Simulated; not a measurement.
# Run report: Zn7Ga15YO32, geometry relaxation (part 1 of 2)

Zn7Ga15YO32 (defect cell, 55 atoms in the cell), computed with DFT, PBEsol, PAW, plane waves.

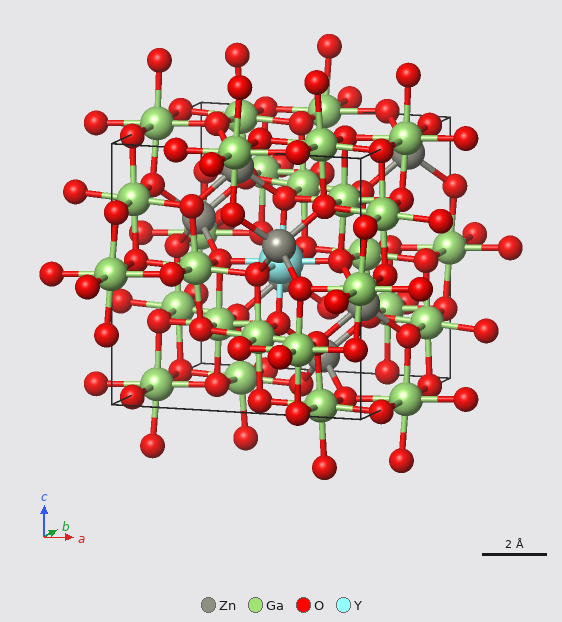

Fig. 1: The structure as given in the input (ball-and-stick view of the cell of the calculation, seen slightly off an axis; bonded neighbours outside the cell are drawn too).

**Input**
```yaml
crystal:
  lattice:
    - [8.340016, 0.000000, 0.000000]
    - [0.000000, 8.340016, 0.000000]
    - [0.000000, 0.000000, 8.340016]
  atoms:
    - { symbol: Zn, position: [0.874234, 0.377933, 0.374994] }
    - { symbol: Zn, position: [0.378609, 0.873047, 0.378946] }
    - { symbol: Zn, position: [0.369393, 0.373297, 0.873938] }
    - { symbol: Zn, position: [0.874187, 0.877903, 0.876344] }
    - { symbol: Zn, position: [0.624166, 0.626199, 0.124680] }
    - { symbol: Zn, position: [0.628136, 0.123879, 0.624610] }
    - { symbol: Zn, position: [0.126144, 0.623607, 0.625438] }
    - { symbol: Ga, position: [0.496539, 0.998847, 0.995050] }
    - { symbol: Ga, position: [0.750161, 0.252674, 0.999178] }
    - { symbol: Ga, position: [0.750215, 0.997248, 0.253537] }
    - { symbol: Ga, position: [0.001155, 0.504886, 0.998472] }
    - { symbol: Ga, position: [0.250653, 0.749259, 0.998823] }
    - { symbol: Ga, position: [0.998136, 0.999783, 0.500610] }
    - { symbol: Ga, position: [0.248870, 0.246508, 0.499538] }
    - { symbol: Ga, position: [0.250996, 0.497106, 0.244805] }
    - { symbol: Ga, position: [0.500227, 0.247423, 0.249162] }
    - { symbol: Ga, position: [0.750382, 0.746406, 0.502681] }
    - { symbol: Ga, position: [0.250205, 0.995081, 0.750703] }
    - { symbol: Ga, position: [0.753838, 0.500380, 0.746903] }
    - { symbol: Ga, position: [0.996984, 0.752697, 0.252253] }
    - { symbol: Ga, position: [0.000676, 0.247013, 0.748521] }
    - { symbol: Ga, position: [0.502445, 0.748796, 0.747441] }
    - { symbol: O, position: [0.511589, 0.008581, 0.243097] }
    - { symbol: O, position: [0.737915, 0.238691, 0.238833] }
    - { symbol: O, position: [0.510144, 0.239204, 0.005918] }
    - { symbol: O, position: [0.741888, 0.014909, 0.006268] }
    - { symbol: O, position: [0.008290, 0.509739, 0.239644] }
    - { symbol: O, position: [0.239758, 0.735137, 0.236755] }
    - { symbol: O, position: [0.010914, 0.740720, 0.011641] }
    - { symbol: O, position: [0.238950, 0.510848, 0.009618] }
    - { symbol: O, position: [0.015347, 0.009100, 0.735639] }
    - { symbol: O, position: [0.235996, 0.238470, 0.735829] }
    - { symbol: O, position: [0.011117, 0.242528, 0.513043] }
    - { symbol: O, position: [0.238272, 0.007558, 0.511738] }
    - { symbol: O, position: [0.265147, 0.263361, 0.262817] }
    - { symbol: O, position: [0.492557, 0.491130, 0.261600] }
    - { symbol: O, position: [0.490601, 0.261801, 0.485645] }
    - { symbol: O, position: [0.259342, 0.487815, 0.487951] }
    - { symbol: O, position: [0.511907, 0.509197, 0.739313] }
    - { symbol: O, position: [0.737734, 0.743142, 0.737769] }
    - { symbol: O, position: [0.510607, 0.739168, 0.511988] }
    - { symbol: O, position: [0.733455, 0.513554, 0.511472] }
    - { symbol: O, position: [0.760483, 0.765076, 0.261947] }
    - { symbol: O, position: [0.982982, 0.989761, 0.267058] }
    - { symbol: O, position: [0.989475, 0.758452, 0.488425] }
    - { symbol: O, position: [0.762052, 0.992120, 0.488116] }
    - { symbol: O, position: [0.761051, 0.260159, 0.760587] }
    - { symbol: O, position: [0.987766, 0.489641, 0.763821] }
    - { symbol: O, position: [0.988571, 0.261630, 0.987314] }
    - { symbol: O, position: [0.762119, 0.488124, 0.988893] }
    - { symbol: O, position: [0.264061, 0.762169, 0.766315] }
    - { symbol: O, position: [0.490408, 0.988103, 0.758544] }
    - { symbol: O, position: [0.486803, 0.761302, 0.985871] }
    - { symbol: O, position: [0.262023, 0.990464, 0.992099] }
    - { symbol: Y, position: [0.501769, 0.498889, 0.498445] }
  symmetry: { detect: false }
kpoints:
  mp_grid: { grid: [1, 1, 1], shift: [0.25, 0.25, 0.25] }
hamiltonian:
  xc: pbesol
scf:
  occupations: { method: fermi_dirac, width: 0.01 }
relax:
  f_tol: 0.03
  max_steps: 80
  escape_saddle: false
  adjacent_minimum: "off"
output:
  forces: true
  eigenvalues: true
  populations: true
```

Hardware: 8 threads of Arm Neoverse-N1, 14 GiB of memory available, shared host.

Run as:
```bash
dft run in.yaml --threads 8 --pin off --max-ram 13300MiB --runs-dir r --events-out ev --progress --plain
```

**The program's output**
```
Pseudopotentials: kind: paw
Functional definition: PBEsol
  exchange = pbesol_x
  correlation = pbesol_c
Crystal: 55 atoms, lattice volume = 580.097 Å³
Basis set: ecut = 420 eV, 11363 PW (Γ), exchange–correlation on 120×120×120 points (8 copies of the dense FFT grid, shifted against one another)
Bands: 296, of which v1, the nominal top of the filled ones, is band 241 counted from 1 (240 counted from 0)
Symmetry: 1 space group operations
k-points: 1
Non-local potential: Zn, projectors of the file, l = 0: 2, l = 1: 2, l = 2: 3, l = 3: 1
Non-local potential: Ga, projectors of the file, l = 0: 2, l = 1: 2, l = 2: 3, l = 3: 1
Non-local potential: O, projectors of the file, l = 0: 2, l = 1: 2, l = 2: 1
Non-local potential: Y, projectors of the file, l = 0: 3, l = 1: 2, l = 2: 2, l = 3: 1
PAW form: soft (Blöchl's): semilocal exchange-correlation on the pseudo side does not see the compensation charge
PAW frozen core: Zn, regenerated for the run's functional, and the local potential with it (the file was generated under x = pbe(κ = 0.804, μ = 0.2195149727645171), c = pbe(β = 0.06672455060314922))
PAW frozen core: Ga, regenerated for the run's functional, and the local potential with it (the file was generated under x = pbe(κ = 0.804, μ = 0.2195149727645171), c = pbe(β = 0.06672455060314922))
PAW frozen core: O, regenerated for the run's functional, and the local potential with it (the file was generated under x = pbe(κ = 0.804, μ = 0.2195149727645171), c = pbe(β = 0.06672455060314922))
PAW frozen core: Y, regenerated for the run's functional, and the local potential with it (the file was generated under x = pbe(κ = 0.804, μ = 0.2195149727645171), c = pbe(β = 0.06672455060314922))
PAW one-centre angular grid: Zn, 590 points (default); XC on 64 Gauss nodes
PAW one-centre angular grid: Ga, 590 points (default); XC on 64 Gauss nodes
PAW one-centre angular grid: O, 110 points (default); XC on 64 Gauss nodes
PAW one-centre angular grid: Y, 590 points (default); XC on 64 Gauss nodes
Initial density: superposition of atomic densities (neutral atoms: chi_scale 0, normalization atom), corrected by the library's trained network
Initial wavefunctions: pseudopotential atomic-orbital guess
Functional: x = pbesol(κ = 0.804, μ = 0.12345679012345678), c = pbesol(β = 0.046)
SCF iter   1: F=—  HF=-100871.923664 eV  |F-HF|=—  |Δ(HF+E_count)|=         —  Δρ=3.66e-2  dr2=9.83e0  ethr=1.77e-3  ⟨swp⟩=6.0  Hψ=1048  notcnv=0  defer=40
preconditioner: auto → Resta (q_TF=auto, 2.645 Å⁻¹)  ε∞=5.2  [insulator: Δε(μ)=0.123 eV  Ē_g=16.388 eV  σ=0.010 eV  W_gap=1.00  n_scr=178 (ndim 8)  ℏωp=33.8 eV  f_vac=0.045  D(μ)=0.83/eV (n_scr^D=0)  ε∞_Penn≈5.2]
SCF iter   2: F=—  HF=-100873.051484 eV  |F-HF|=—  |Δ(HF+E_count)|=    1.13e0  Δρ=5.55e-2  dr2=2.22e1  ethr=1.77e-3  ⟨swp⟩=2.0  Hψ=583  notcnv=0  defer=50  recentre
SCF iter   3: F=—  HF=-100871.777581 eV  |F-HF|=—  |Δ(HF+E_count)|=    1.27e0  Δρ=3.52e-2  dr2=9.12e0  ethr=1.77e-3  ⟨swp⟩=2.0  Hψ=462  notcnv=0  defer=50
SCF iter   4: F=—  HF=-100871.139546 eV  |F-HF|=—  |Δ(HF+E_count)|=   6.38e-1  Δρ=2.31e-2  dr2=4.34e0  ethr=1.77e-3  ⟨swp⟩=2.0  Hψ=343  notcnv=0  defer=50
SCF iter   5: F=—  HF=-100871.085233 eV  |F-HF|=—  |Δ(HF+E_count)|=   5.43e-2  Δρ=2.36e-2  dr2=4.30e0  ethr=8.99e-4  ⟨swp⟩=2.0  Hψ=255  notcnv=0  defer=50
SCF iter   6: F=—  HF=-100871.247354 eV  |F-HF|=—  |Δ(HF+E_count)|=   1.62e-1  Δρ=3.20e-2  dr2=7.86e0  ethr=8.93e-4  ⟨swp⟩=2.0  Hψ=253  notcnv=0  defer=50
SCF iter   7: F=—  HF=-100871.371104 eV  |F-HF|=—  |Δ(HF+E_count)|=   1.24e-1  Δρ=3.40e-2  dr2=9.21e0  ethr=8.93e-4  ⟨swp⟩=1.0  Hψ=341  notcnv=0  defer=50
SCF iter   8: F=—  HF=-100871.050409 eV  |F-HF|=—  |Δ(HF+E_count)|=   3.21e-1  Δρ=2.08e-2  dr2=3.20e0  ethr=8.93e-4  ⟨swp⟩=2.0  Hψ=247  notcnv=0  defer=50
SCF iter   9: F=—  HF=-100870.955911 eV  |F-HF|=—  |Δ(HF+E_count)|=   9.45e-2  Δρ=1.31e-2  dr2=1.17e0  ethr=6.64e-4  ⟨swp⟩=1.0  Hψ=246  notcnv=0  defer=50
SCF iter  10: F=—  HF=-100870.922452 eV  |F-HF|=—  |Δ(HF+E_count)|=   3.35e-2  Δρ=9.59e-3  dr2=6.02e-1  ethr=2.43e-4  ⟨swp⟩=2.0  Hψ=248  notcnv=0  defer=50
SCF iter  11: F=—  HF=-100870.920179 eV  |F-HF|=—  |Δ(HF+E_count)|=   2.27e-3  Δρ=7.86e-3  dr2=4.58e-1  ethr=1.25e-4  ⟨swp⟩=1.0  Hψ=246  notcnv=0  defer=50
SCF iter  12: F=—  HF=-100870.910594 eV  |F-HF|=—  |Δ(HF+E_count)|=   9.58e-3  Δρ=6.03e-3  dr2=2.25e-1  ethr=9.49e-5  ⟨swp⟩=1.0  Hψ=246  notcnv=0  defer=50
SCF iter  13: F=—  HF=-100870.905705 eV  |F-HF|=—  |Δ(HF+E_count)|=   4.89e-3  Δρ=5.92e-3  dr2=2.87e-1  ethr=4.67e-5  ⟨swp⟩=1.0  Hψ=246  notcnv=0  defer=50
SCF iter  14: F=—  HF=-100870.904268 eV  |F-HF|=—  |Δ(HF+E_count)|=   1.44e-3  Δρ=6.78e-3  dr2=3.16e-1  ethr=4.67e-5  ⟨swp⟩=1.0  Hψ=341  notcnv=0  defer=50
SCF iter  15: F=—  HF=-100870.896409 eV  |F-HF|=—  |Δ(HF+E_count)|=   7.86e-3  Δρ=4.10e-3  dr2=1.06e-1  ethr=4.67e-5  ⟨swp⟩=1.0  Hψ=246  notcnv=0  defer=50
SCF iter  16: F=—  HF=-100870.903180 eV  |F-HF|=—  |Δ(HF+E_count)|=   6.77e-3  Δρ=9.01e-3  dr2=5.82e-1  ethr=2.19e-5  ⟨swp⟩=2.0  Hψ=253  notcnv=0  defer=50  recentre
SCF iter  17: F=—  HF=-100870.895744 eV  |F-HF|=—  |Δ(HF+E_count)|=   7.44e-3  Δρ=2.75e-3  dr2=4.77e-2  ethr=2.19e-5  ⟨swp⟩=2.0  Hψ=257  notcnv=0  defer=50
SCF iter  18: F=—  HF=-100870.894723 eV  |F-HF|=—  |Δ(HF+E_count)|=   1.02e-3  Δρ=2.12e-3  dr2=3.19e-2  ethr=9.89e-6  ⟨swp⟩=1.0  Hψ=246  notcnv=0  defer=50
SCF iter  19: F=—  HF=-100870.893177 eV  |F-HF|=—  |Δ(HF+E_count)|=   1.55e-3  Δρ=7.89e-4  dr2=4.46e-3  ethr=6.63e-6  ⟨swp⟩=2.0  Hψ=247  notcnv=0  defer=50
SCF iter  20: F=—  HF=-100870.893561 eV  |F-HF|=—  |Δ(HF+E_count)|=   3.84e-4  Δρ=3.15e-4  dr2=6.92e-4  ethr=9.25e-7  ⟨swp⟩=1.0  Hψ=246  notcnv=0  defer=50
relax step   1: F+E_penalty+E_count = -100870.89351785 eV  Δ(F+E_penalty+E_count) = +0.000e0 eV  max|allowed force component| = 6.466e0 eV/Å  Δτ_max = 0.0000 Å  (28 SCF iters, dr2 threshold 2.25e-5 eV, accepted)
Initial density: handed on by an earlier stage of this run
Initial wavefunctions: those handed on with the density
preconditioner: auto → LDOS  [metal: Δε(μ)=0.011 eV  Ē_g=16.463 eV  σ=0.010 eV  W_gap=0.27  n_scr=178 (ndim 8)  ℏωp=33.8 eV  f_vac=0.038  D(μ)=97.22/eV (n_scr^D=1646)  β→1.0]
relax step   2: F+E_penalty+E_count = -100874.03549752 eV  Δ(F+E_penalty+E_count) = -3.142e0 eV  max|allowed force component| = 9.890e-1 eV/Å  Δτ_max = 0.1896 Å  (14 SCF iters, dr2 threshold 1.00e-4 eV, accepted)
preconditioner: auto → LDOS  [insulator: Δε(μ)=0.033 eV  Ē_g=16.452 eV  σ=0.010 eV  W_gap=0.68  n_scr=178 (ndim 8)  ℏωp=33.8 eV  f_vac=0.039  D(μ)=62.51/eV (n_scr^D=846)  ε∞_Penn≈5.2  β→1.0]
relax step   3: F+E_penalty+E_count = -100874.37088648 eV  Δ(F+E_penalty+E_count) = -3.354e-1 eV  max|allowed force component| = 1.548e-1 eV/Å  Δτ_max = 0.0742 Å  (15 SCF iters, dr2 threshold 6.11e-5 eV, accepted)
preconditioner: auto → LDOS  [metal: Δε(μ)=0.004 eV  Ē_g=16.429 eV  σ=0.010 eV  W_gap=0.10  n_scr=178 (ndim 8)  ℏωp=33.8 eV  f_vac=0.040  D(μ)=99.07/eV (n_scr^D=1742)  β→1.0]
SCF iter   7: F=—  HF=-100874.379865 eV  |F-HF|=—  |Δ(HF+E_count)|=   1.10e-5  Δρ=1.06e-4  dr2=1.03e-4  ethr=3.47e-8  ⟨swp⟩=2.0  Hψ=298  notcnv=0  defer=50
SCF iter   8: F=—  HF=-100874.379858 eV  |F-HF|=—  |Δ(HF+E_count)|=   6.54e-6  Δρ=7.61e-5  dr2=4.89e-5  ethr=2.13e-8  ⟨swp⟩=1.0  Hψ=246  notcnv=0  defer=50
SCF iter   9: F=—  HF=-100874.379853 eV  |F-HF|=—  |Δ(HF+E_count)|=   5.75e-6  Δρ=4.78e-5  dr2=1.95e-5  ethr=1.02e-8  ⟨swp⟩=3.0  Hψ=462  notcnv=0  defer=50
SCF iter  10: F=—  HF=-100874.379852 eV  |F-HF|=—  |Δ(HF+E_count)|=   8.99e-7  Δρ=4.25e-5  dr2=1.57e-5  ethr=4.04e-9  ⟨swp⟩=1.0  Hψ=246  notcnv=0  defer=50
SCF iter  11: F=—  HF=-100874.379851 eV  |F-HF|=—  |Δ(HF+E_count)|=   6.12e-7  Δρ=3.51e-5  dr2=1.05e-5  ethr=3.25e-9  ⟨swp⟩=1.0  Hψ=246  notcnv=0  defer=50
SCF iter  12: F=—  HF=-100874.379851 eV  |F-HF|=—  |Δ(HF+E_count)|=   5.45e-7  Δρ=2.38e-5  dr2=5.33e-6  ethr=2.17e-9  ⟨swp⟩=1.0  Hψ=246  notcnv=0  defer=50
SCF iter  13: F=—  HF=-100874.379850 eV  |F-HF|=—  |Δ(HF+E_count)|=   2.37e-7  Δρ=1.84e-5  dr2=3.24e-6  ethr=1.11e-9  ⟨swp⟩=1.0  Hψ=246  notcnv=0  defer=50
SCF iter  14: F=—  HF=-100874.379850 eV  |F-HF|=—  |Δ(HF+E_count)|=   1.48e-7  Δρ=1.40e-5  dr2=1.85e-6  ethr=6.72e-10  ⟨swp⟩=1.0  Hψ=246  notcnv=0  defer=50
SCF iter  15: F=-100874.379849 eV  HF=-100874.379850 eV  |F-HF|=8.93e-7  |Δ(HF+E_count)|=   1.19e-7  Δρ=1.05e-5  dr2=9.73e-7  ethr=3.11e-10  ⟨swp⟩=11.0  Hψ=1157  notcnv=0
SCF 4 converged in 15 iterations: F = -100874.379849 eV  dr2 = 9.73e-7
  greatest PAW one-centre occupation: 0.998 electrons in one spin orbital (limit 2), on the Ga atom at site 10 (counted from 0), in its partial waves of l = 2
relax step   4: F+E_penalty+E_count = -100874.37984914 eV  Δ(F+E_penalty+E_count) = -8.963e-3 eV  max|allowed force component| = 2.592e-2 eV/Å  Δτ_max = 0.0125 Å  (15 SCF iters, dr2 threshold 1.50e-6 eV, accepted)
iter 1 solved again at ethr=2.04e-10 eV; its pass at ethr=3.10e-3 eV (dr2=9.84e-7 eV) is discarded
SCF iter   1: F=—  HF=-100874.379944 eV  |F-HF|=—  |Δ(HF+E_count)|=         —  Δρ=1.07e-5  dr2=9.80e-7  ethr=2.04e-10  ⟨swp⟩=1.0  Hψ=690  notcnv=0
preconditioner: auto → LDOS  [insulator: Δε(μ)=3.964 eV  Ē_g=16.552 eV  σ=0.010 eV  W_gap=0.50  n_scr=178 (ndim 8)  ℏωp=33.8 eV  f_vac=0.040  D(μ)=102.39/eV (n_scr^D=1790)  ε∞_Penn≈5.2  β→1.0]
SCF iter   2: F=—  HF=-100874.379850 eV  |F-HF|=—  |Δ(HF+E_count)|=   9.39e-5  Δρ=8.68e-6  dr2=5.54e-7  ethr=2.03e-10  ⟨swp⟩=2.0  Hψ=488  notcnv=0
SCF iter   3: F=—  HF=-100874.379850 eV  |F-HF|=—  |Δ(HF+E_count)|=   7.80e-9  Δρ=7.99e-6  dr2=5.33e-7  ethr=1.15e-10  ⟨swp⟩=2.0  Hψ=273  notcnv=0
SCF iter   4: F=—  HF=-100874.379850 eV  |F-HF|=—  |Δ(HF+E_count)|=   3.72e-8  Δρ=5.21e-6  dr2=2.25e-7  ethr=1.11e-10  ⟨swp⟩=1.0  Hψ=246  notcnv=0
SCF iter   5: F=—  HF=-100874.379850 eV  |F-HF|=—  |Δ(HF+E_count)|=   6.27e-9  Δρ=4.63e-6  dr2=1.85e-7  ethr=4.66e-11  ⟨swp⟩=1.0  Hψ=246  notcnv=0
SCF iter   6: F=-100874.379850 eV  HF=-100874.379850 eV  |F-HF|=8.10e-8  |Δ(HF+E_count)|=   7.31e-9  Δρ=3.31e-6  dr2=8.72e-8  ethr=2.07e-11  ⟨swp⟩=3.0  Hψ=802  notcnv=0
SCF 5 converged in 6 iterations: F = -100874.379850 eV  dr2 = 8.72e-8
relax step   5: F+E_penalty+E_count = -100874.37984988 eV  Δ(F+E_penalty+E_count) = -7.449e-7 eV  max|allowed force component| = 2.590e-2 eV/Å  Δτ_max = 0.0000 Å  (6 SCF iters, accepted)
```

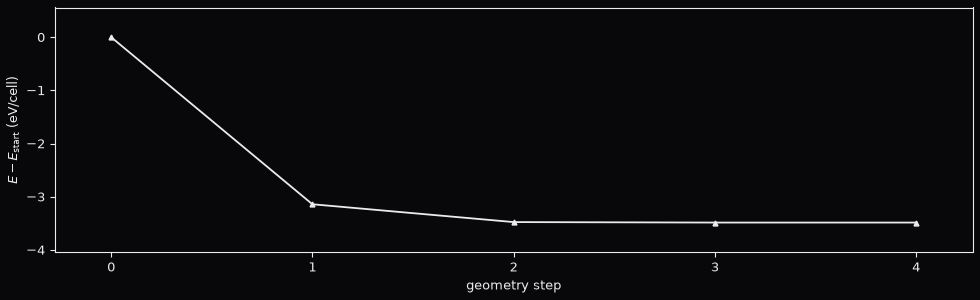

Fig. 2: Progress of the relaxation, step by step (the first geometry is step 0 here and step 1 in the log).

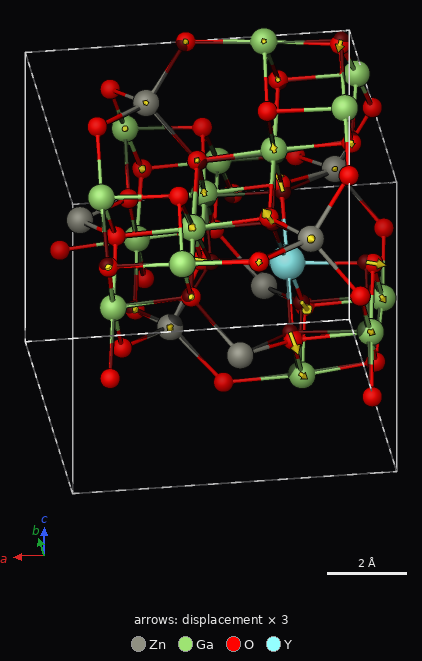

Fig. 3: Start (faint) and end (solid) with the displacements as yellow arrows, magnified 3 times (ball-and-stick view of the cell of the calculation (origin shifted), seen at an oblique angle). The largest move is that of O42, 0.25 Å. Largest moves by element: O 0.25 Å, Zn 0.10 Å, Ga 0.09 Å, Y 0.02 Å. The cell stays as it was. Among the contacts that change: O42–Y55 1.939 → 2.206 Å, O36–Y55 1.978 → 2.188 Å, O39–Y55 2.012 → 2.206 Å, O38–Y55 2.026 → 2.187 Å. Among the angles that change: O39–Ga19–O42 83.2° → 93.0°, O41–Ga17–O42 84.0° → 93.0°, O42–Ga19–O48 99.2° → 90.4°. Over 4 geometry steps the energy falls by 3.486 eV per cell of the calculation. The largest force component goes from 6.5 to 0.026 eV/Å. (Atoms are counted from 1 in the order of the input.)

Cost: the PBEsol relaxation behind this (55 atoms in its input) took 79 s of wall time on 8 threads of Arm Neoverse N1. The machine was shared, so the time is rough. The program was a development build.
